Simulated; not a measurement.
# Glassy 66SiO2-6Al2O3-14Na2O-14Li2O (mol %) (109 atoms): where an added charge goes, part 3 of 4

Aim: add and remove one electron in glassy 66SiO2-6Al2O3-14Na2O-14Li2O (mol %) (109 atoms), with atoms held and relaxed, and read trapping energy and localisation.

Kohn-Sham DFT, PBE, PAW (set soft_2), plane waves.

The cell: 23 Si, 4 Al, 10 Na, 10 Li and 62 O. The quench rate of 50 K/ps is orders of magnitude faster than experiment. The starting topology of bonds comes from the classical model. The Brillouin zone is sampled at Γ only, in a cell whose shortest periodic width is 11 Å.

So far. Step 6 (An extra electron, atoms relaxed): The relaxation converged after 3 steps, 0.0184 eV below its start, with a largest force component of 0.040 eV/Å. Step 6 (An extra electron, atoms relaxed): An extra electron, atoms relaxed: the energy stands 7.26 eV above that of the reference, with a moment of 0.66 μB.

## 7. An extra electron, levels at the relaxed geometry

A single point at the new geometry gives levels and spin density.

Contents of input.yaml:

```yaml
crystal:
  lattice:
    - [11.07229, 0.0, 0.0]
    - [0.0, 11.07229, 0.0]
    - [0.0, 0.0, 11.07229]
  atoms:
    - { symbol: Si, position: [0.01268, 0.46962, 0.18079] }
    - { symbol: Si, position: [0.2399, 0.33944, 0.2768] }
    - { symbol: Si, position: [0.60069, 0.16117, 0.07118] }
    - { symbol: Si, position: [0.61663, 0.44509, 0.47559] }
    - { symbol: Si, position: [0.24627, 0.71111, 0.37135] }
    - { symbol: Si, position: [0.9724, 0.88266, 0.90456] }
    [... 97 atom lines left out ...]
    - { symbol: O, position: [0.54722, 0.08022, 0.41989] }
    - { symbol: O, position: [0.08243, 0.84108, 0.00404] }
    - { symbol: O, position: [0.16327, 0.09987, 0.4211] }
    - { symbol: O, position: [0.94619, 0.25311, 0.51605] }
    - { symbol: O, position: [0.94212, 0.57752, 0.25242] }
    - { symbol: O, position: [0.57518, 0.73093, 0.40606] }
total_charge: -1
kpoints:
  mp_grid: { grid: [1, 1, 1] }
hamiltonian:
  xc: pbe
scf:
  occupations: { method: fermi_dirac, width: 0.01 }
  lower_state_search: "off"
output:
  forces: true
  stress: true
  populations: intrinsic
  dos:
    method: { smearing: { sigma: 0.1 } }
    de: 0.1
    projected: { site_lists: { Al: [Al], Li: [Li], Na: [Na], O: [O], Si: [Si] } }
  eigenvalues: true
  write_density: true
  write_potential: true
  volumetric_format: npy
magnetization:
  spin_polarized: true
  initial_magnetization: 1
```

On the command line:

```
$ dft run input.yaml --threads 4 --pin off --max-ram 8192MiB --backend cpu --events-out ev --progress --plain --runs-dir out
```

Numbers of over 12 decimals in the logs are rounded to 6 here.

Log:

```text
[...]
Crystal: 109 atoms, lattice volume = 1357.414 Å³
Basis set: ecut = 420 eV, 26745 PW (Γ), exchange–correlation on 150×150×150 points (8 copies of the dense FFT grid, shifted against one another)
Bands: 408, of which v1, the nominal top of the filled ones, is band 299 counted from 1 (298 counted from 0)
Symmetry: 1 space group operations
[...]
k-points: 1
[...]
Starting moments: Σ|m| = 1 μB on 109 of 109 sites
[...]
SCF iter   1: F=—  HF=-69046.579334 eV  |F-HF|=—  |Δ(HF+E_count)|=         —  Δρ=5.30e-2 (↑5.23e-2 ↓5.30e-2)  dr2=1.93e2  dr2_m=2.34e-2  M=1.000 μB ∫|m|=1.008 μB  β_m=1.00  ethr=3.10e-3  ⟨swp⟩=6.5  Hψ=3502  notcnv=0  defer=75
[...]
SCF iter   2: F=—  HF=-69002.995672 eV  |F-HF|=—  |Δ(HF+E_count)|=         —  Δρ=2.80e-2 (↑2.78e-2 ↓2.80e-2)  dr2=6.78e1  dr2_m=1.05e-3  M=1.000 μB ∫|m|=1.031 μB  β_m=0.30  ethr=3.10e-3  ⟨swp⟩=2.5  Hψ=1517  notcnv=0  defer=206
[...]
SCF iter   8: F=—  HF=-68979.820674 eV  |F-HF|=—  |Δ(HF+E_count)|=   1.05e-2  Δρ=3.90e-4 (↑3.90e-4 ↓3.61e-4)  dr2=4.43e-3  dr2_m=5.59e-4  M=0.806 μB ∫|m|=0.832 μB  β_m=0.30  ethr=3.09e-6  ⟨swp⟩=3.0  Hψ=1225  notcnv=0  defer=206
[...]
SCF iter  10: F=—  HF=-68979.827734 eV  |F-HF|=—  |Δ(HF+E_count)|=   4.67e-3  Δρ=7.41e-5 (↑7.41e-5 ↓6.53e-5)  dr2=4.31e-4  dr2_m=7.32e-6  M=0.778 μB ∫|m|=0.808 μB  β_m=0.73  ethr=4.68e-7  ⟨swp⟩=2.5  Hψ=1206  notcnv=0  defer=206
[...]
SCF iter  17: F=-68979.825972 eV  HF=-68979.825972 eV  |F-HF|=3.77e-8  |Δ(HF+E_count)|=   2.50e-7  Δρ=1.36e-6 (↑1.36e-6 ↓1.31e-6)  dr2=7.19e-8  dr2_m=1.28e-9  M=0.664 μB ∫|m|=0.689 μB  β_m=0.77  ethr=1.68e-11  ⟨swp⟩=22.0  Hψ=7633  notcnv=0
SCF iter  18: F=-68979.825972 eV  HF=-68979.825972 eV  |F-HF|=6.58e-9  |Δ(HF+E_count)|=   4.85e-9  Δρ=2.97e-7 (↑2.97e-7 ↓2.66e-7)  dr2=4.77e-9  dr2_m=2.18e-10  M=0.664 μB ∫|m|=0.689 μB  ethr=1.21e-11  ⟨swp⟩=6.0  Hψ=4103  notcnv=0
SCF 1 converged in 18 iterations: F = -68979.825972 eV  dr2 = 4.77e-9
[...]
SCF converged after 18 iterations
Magnetization: 0.6637 μB (298.8318 up, 298.1682 down)
Absolute magnetization: 0.6893 μB (∫|ρ↑−ρ↓|, with the PAW one-centre terms)
[...]
Per-site moments (μB) at R_I (Å): [(0.000501626, 0.663817), (0.00100166, 0.671598), (0.000630187, 0.655566), (0.000484102, 0.665692), (0.00164783, 0.662347), [...]
Free energy (F): -68979.825972 eV
[...]
Internal energy: -68979.816913 eV  (E = F + TS)
E sigma→0 (E₀):  -68979.821442 eV
Entropy (-TS):   -0.009060 eV (-0.083 meV/atom)
Fermi energy:    7.237101 eV
[...]
Σ components = -68979.825972   (vs F -68979.825972, Δ=0.00e0)
--- Forces (eV/Å), atoms counted from 1 ---
  atom   1  Si     0.00533085    -0.01772290    -0.00206994
  atom   2  Si     0.00175595    -0.00052752    -0.00007839
  atom   3  Si    -0.01635953     0.00169908    -0.01127972
  atom   4  Si    -0.00129941    -0.00007224     0.00213615
[...]
atom 109  O      0.00462705     0.00363892    -0.00129335
  max |Σ_I F_I| component: 1.69e-4 eV/Å
--- Stress (GPa, compression-positive) ---
        1.990714      -0.102378      -0.508845
       -0.102374       3.238913      -0.277756
       -0.508841      -0.277758       0.437121
  P = ⅓ Tr σ = 1.8889 GPa (18.889 kbar)
--- Band table (eV) ---
[...]
--- intrinsic populations: 109 sites ---
  site symbol       q [e]    m [muB]
     0     Si      2.3092     0.0027
     1     Si      2.2924     0.0052
     2     Si      2.3705     0.0034
[...]
108      O      7.0391     0.0011
  spilling = 0.000000 (of n_electrons = 597.000000)
```

It took 2.1 min on 4 threads of Arm Neoverse N1, shared host; peak memory 3.1 GiB.

An extra electron, levels at the relaxed geometry: the energy stands 7.26 eV above that of the reference, with a moment of 0.66 μB.

The levels nearest the highest filled one (over half full), pooled over k-points and spins:

```csv
level less the highest filled one (eV),occupation
-3.25,1
-2.98,1
-2.98,1
0,0.832
0.032,0.168
1.33,0
1.38,0
1.54,0
```

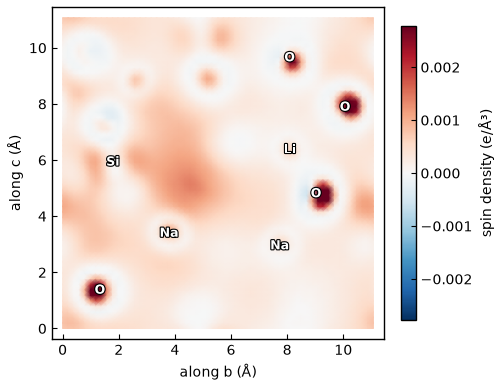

Spin density in the bc plane at fractional x = 0.586, with atoms of Si and Na and Li and O within 0.2 Å of it. The map starts off the cell's origin, so that atoms lie inside it.

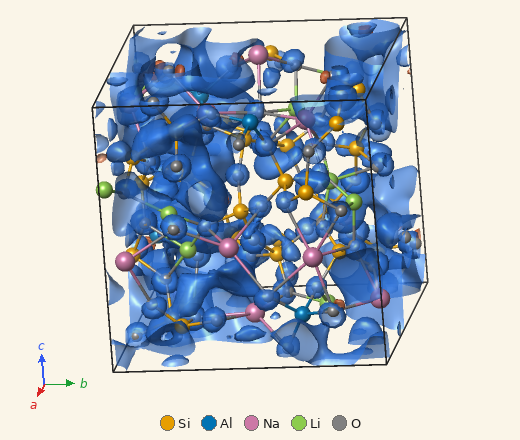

Surfaces of spin density = ±7.7e-4 e/Å³, which hold about 50 % of the integral of its size. The two colours are the two signs. Bonds to atoms that aren't drawn are left out.

## 8. Neutral at the geometry of the electron

The neutral cell at the new geometry gives the energy of that geometry without the charge.

Contents of input.yaml:

```yaml
crystal:
  lattice:
    - [11.07229, 0.0, 0.0]
    - [0.0, 11.07229, 0.0]
    - [0.0, 0.0, 11.07229]
  atoms:
    [... the 109 atom lines of step 7 ...]
kpoints:
  mp_grid: { grid: [1, 1, 1] }
hamiltonian:
  xc: pbe
scf:
  occupations: { method: gaussian, width: 0.025 }
output:
  forces: true
  stress: true
  populations: intrinsic
  dos:
    method: { smearing: { sigma: 0.1 } }
    de: 0.1
    projected: { site_lists: { Al: [Al], Li: [Li], Na: [Na], O: [O], Si: [Si] } }
  eigenvalues: true
```

Log:

```text
[...]
Crystal: 109 atoms, lattice volume = 1357.414 Å³
Basis set: ecut = 420 eV, 26745 PW (Γ), exchange–correlation on 150×150×150 points (8 copies of the dense FFT grid, shifted against one another)
Bands: 407, of which v1, the nominal top of the filled ones, is band 298 counted from 1 (297 counted from 0)
Symmetry: 1 space group operations
[...]
k-points: 1
[...]
SCF iter   1: F=—  HF=-68987.070220 eV  |F-HF|=—  |Δ(HF+E_count)|=         —  Δρ=1.93e-3  dr2=8.56e-2  ethr=1.77e-3  ⟨swp⟩=6.0  Hψ=1768  notcnv=0  defer=39
[...]
SCF iter   8: F=—  HF=-68987.067544 eV  |F-HF|=—  |Δ(HF+E_count)|=   1.64e-6  Δρ=6.33e-6  dr2=4.62e-7  ethr=2.87e-10  ⟨swp⟩=2.0  Hψ=577  notcnv=0  defer=102
SCF iter   9: F=-68987.067544 eV  HF=-68987.067544 eV  |F-HF|=1.14e-9  |Δ(HF+E_count)|=   7.25e-8  Δρ=2.21e-6  dr2=5.82e-8  ethr=1.68e-11  ⟨swp⟩=12.0  Hψ=2232  notcnv=0
SCF 1 converged in 9 iterations: F = -68987.067544 eV  dr2 = 5.82e-8
[...]
SCF converged after 9 iterations
Free energy (F): -68987.067544 eV
[...]
Internal energy: -68987.067544 eV  (E = F + TS)
E sigma→0 (E₀):  -68987.067544 eV
Fermi energy:    5.817338 eV
[...]
Σ components = -68987.067544   (vs F -68987.067544, Δ=0.00e0)
--- Forces (eV/Å), atoms counted from 1 ---
  atom   1  Si    -0.04689311     0.02834626     0.00996621
  atom   2  Si    -0.03087569     0.14071035     0.03861347
  atom   3  Si     0.12279667     0.00193407     0.06014834
  atom   4  Si     0.00976610     0.06319975     0.04299016
[...]
atom 109  O      0.00062923     0.02230139    -0.02837348
  max |Σ_I F_I| component: 1.38e-4 eV/Å
--- Stress (GPa, compression-positive) ---
        1.867324      -0.088006      -0.548613
       -0.088003       3.124633      -0.278664
       -0.548610      -0.278666       0.169948
  P = ⅓ Tr σ = 1.7206 GPa (17.206 kbar)
--- Band table (eV) ---
[...]
--- intrinsic populations: 109 sites ---
  site symbol       q [e]
     0     Si      2.3042
     1     Si      2.2837
     2     Si      2.3660
[...]
108      O      7.0352
  spilling = -0.000000 (of n_electrons = 596.000000)
```

Elapsed: 41 s, on 4 threads; peak memory 1.9 GiB.

Neutral at the geometry of the electron: the energy stands 0.0175 eV above that of the reference.

## 9. An extra hole, atoms held

The electron count changes by one with the atoms held: a vertical process, on a uniform background, with spin and a narrow Fermi–Dirac smearing. Its energy against the neutral cell hangs on the program's zero of potential.

input.yaml, as its differences from that of step 8:

```diff
@@ -6,3 +6,4 @@
   atoms:
-    [... the 109 atom lines of step 7 ...]
+    [... the 109 atom lines of step 4 ...]
+total_charge: 1
 kpoints:
@@ -12,3 +13,4 @@
 scf:
-  occupations: { method: gaussian, width: 0.025 }
+  occupations: { method: fermi_dirac, width: 0.01 }
+  lower_state_search: "off"
 output:
@@ -22 +24,7 @@
   eigenvalues: true
+  write_density: true
+  write_potential: true
+  volumetric_format: npy
+magnetization:
+  spin_polarized: true
+  initial_magnetization: 1
```

Log:

```text
[...]
Crystal: 109 atoms, lattice volume = 1357.414 Å³
Basis set: ecut = 420 eV, 26745 PW (Γ), exchange–correlation on 150×150×150 points (8 copies of the dense FFT grid, shifted against one another)
Bands: 407, of which v1, the nominal top of the filled ones, is band 298 counted from 1 (297 counted from 0)
Symmetry: 1 space group operations
[...]
k-points: 1
[...]
Starting moments: Σ|m| = 1 μB on 109 of 109 sites
[...]
SCF iter   1: F=—  HF=-69063.027317 eV  |F-HF|=—  |Δ(HF+E_count)|=         —  Δρ=5.64e-2 (↑5.56e-2 ↓5.64e-2)  dr2=2.11e2  dr2_m=3.31e-1  M=1.000 μB ∫|m|=1.045 μB  β_m=1.00  ethr=3.10e-3  ⟨swp⟩=7.0  Hψ=3494  notcnv=0  defer=74
[...]
SCF iter   2: F=—  HF=-69014.168192 eV  |F-HF|=—  |Δ(HF+E_count)|=         —  Δρ=3.00e-2 (↑2.90e-2 ↓3.00e-2)  dr2=7.02e1  dr2_m=2.59e-1  M=0.980 μB ∫|m|=1.084 μB  β_m=0.30  ethr=3.10e-3  ⟨swp⟩=3.0  Hψ=1504  notcnv=0  defer=210
[...]
SCF iter  14: F=—  HF=-68990.632760 eV  |F-HF|=—  |Δ(HF+E_count)|=   3.37e-3  Δρ=5.87e-3 (↑1.57e-3 ↓5.87e-3)  dr2=1.10e0  dr2_m=8.71e-2  M=0.998 μB ∫|m|=1.100 μB  β_m=0.30  ethr=1.99e-4  ⟨swp⟩=1.0  Hψ=610  notcnv=0  defer=204
[...]
SCF iter  16: F=—  HF=-68990.605022 eV  |F-HF|=—  |Δ(HF+E_count)|=   1.87e-1  Δρ=3.46e-3 (↑1.31e-3 ↓3.46e-3)  dr2=2.74e-1  dr2_m=4.16e-2  M=1.000 μB ∫|m|=1.088 μB  β_m=0.17  ethr=1.84e-4  ⟨swp⟩=2.0  Hψ=1159  notcnv=0  defer=204
[...]
SCF iter  36: F=-68990.602135 eV  HF=-68990.602135 eV  |F-HF|=1.13e-8  |Δ(HF+E_count)|=  5.24e-10  Δρ=8.09e-7 (↑1.49e-7 ↓8.09e-7)  dr2=1.44e-8  dr2_m=2.08e-9  M=1.000 μB ∫|m|=1.097 μB  β_m=0.24  ethr=8.56e-12  ⟨swp⟩=5.5  Hψ=3478  notcnv=0
SCF iter  37: F=-68990.602135 eV  HF=-68990.602135 eV  |F-HF|=5.09e-10  |Δ(HF+E_count)|=  5.82e-11  Δρ=1.95e-7 (↑1.01e-7 ↓1.95e-7)  dr2=1.02e-9  dr2_m=1.04e-10  M=1.000 μB ∫|m|=1.097 μB  ethr=2.43e-12  ⟨swp⟩=5.0  Hψ=3062  notcnv=0
SCF 1 converged in 37 iterations: F = -68990.602135 eV  dr2 = 1.02e-9
[...]
SCF converged after 37 iterations
Magnetization: 0.9999 μB (298.0000 up, 297.0000 down)
Absolute magnetization: 1.0977 μB (∫|ρ↑−ρ↓|, with the PAW one-centre terms)
[...]
Per-site moments (μB) at R_I (Å): [(-1.6974127863572598e-5, 0.663574), (-6.001148880010711e-6, 0.670805), (2.6358646709173163e-5, 0.655557), (-1.9395725159892342e-5, 0.665909), (-2.1760433220972888e-5, [...]
Free energy (F): -68990.602135 eV
[...]
Internal energy: -68990.589677 eV  (E = F + TS)
E sigma→0 (E₀):  -68990.595906 eV
Entropy (-TS):   -0.012458 eV (-0.114 meV/atom)
Fermi energy:    3.174312 eV
[...]
Σ components = -68990.602135   (vs F -68990.602135, Δ=0.00e0)
--- Forces (eV/Å), atoms counted from 1 ---
  atom   1  Si     0.01597963    -0.18954665     0.10149114
  atom   2  Si    -0.10653576    -0.12305707     0.01400252
  atom   3  Si     0.00560799     0.09928564    -0.08228260
  atom   4  Si    -0.03713108    -0.53096716    -0.12597155
[...]
atom 109  O     -0.54282472    -0.50750244     0.92849693
  max |Σ_I F_I| component: 6.76e-5 eV/Å
--- Stress (GPa, compression-positive) ---
        2.609848      -0.108244      -0.766238
       -0.108241       3.850991      -0.308639
       -0.766234      -0.308641       0.792542
  P = ⅓ Tr σ = 2.4178 GPa (24.178 kbar)
--- Band table (eV) ---
[...]
--- intrinsic populations: 109 sites ---
  site symbol       q [e]    m [muB]
     0     Si      2.2975    -0.0002
     1     Si      2.2788    -0.0001
     2     Si      2.3601    -0.0000
[...]
108      O      6.8483     0.3305
  spilling = -0.000000 (of n_electrons = 595.000000)
```

It took 2.8 min on 4 threads; peak memory 3.1 GiB; 11 min of CPU time.

An extra hole, atoms held: the energy stands 3.52 eV below that of the reference, with a moment of 1.00 μB.

The levels nearest the highest filled one (over half full), pooled over k-points and spins:

```csv
level less the highest filled one (eV),occupation
-0.0948,1
-0.0855,1
-0.0344,0.988
0,0.729
0.0192,0.283
4.22,0
4.22,0
5.62,0
```

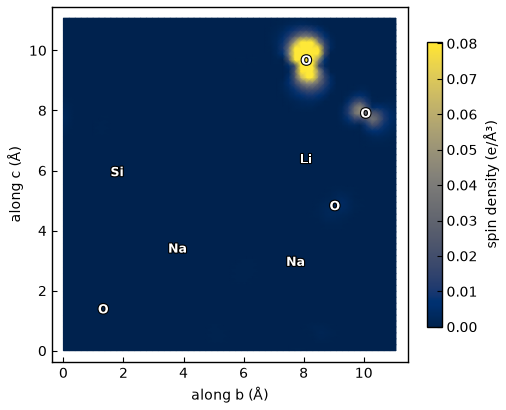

Spin density in the bc plane at fractional x = 0.587, with atoms of Si and Na and Li and O within 0.2 Å of it. The map starts off the cell's origin, so that atoms lie inside it.

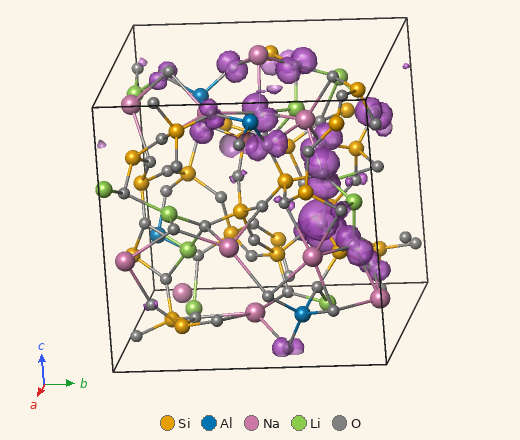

Surface of spin density = 0.0097 e/Å³, which holds about 70 % of the integral of its size. Bonds to atoms that aren't drawn are left out.

(Part 3 of 4 ends here.)

[Logs are printed without paths, hosts, clocks, repeated set-up lines and the standing remarks that a program may print on its own settings, such as how far it seeks lower states.]

[Hosts, paths, dates, database ids (printed as entryN), source tags and the programs' standing remarks are cut or masked in the printed files.]
